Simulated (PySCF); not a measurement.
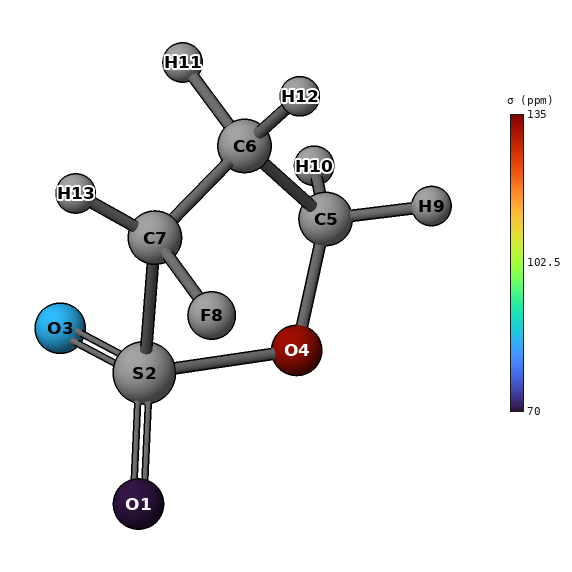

Atoms are coloured by their isotropic NMR shieldings (O only, the others grey). Geometry: a frame of a GFN2-xTB molecular-dynamics simulation, not a minimum. Properties computed with GIAO PBE0/pcSseg-1 NMR shielding, non-relativistic, gas phase (PySCF 2.14.0).

Give the isotropic NMR shieldings of the O atoms atom by atom.

| atom | σ (ppm) |
| --- | --- |
| O1 | 70.4 |
| O3 | 85.6 |
| O4 | 132.2 |

Cost: the PBE0/pcSseg-1 NMR shielding run behind this (13 atoms in its input) took 51 s of wall time on one thread (processor not recorded).
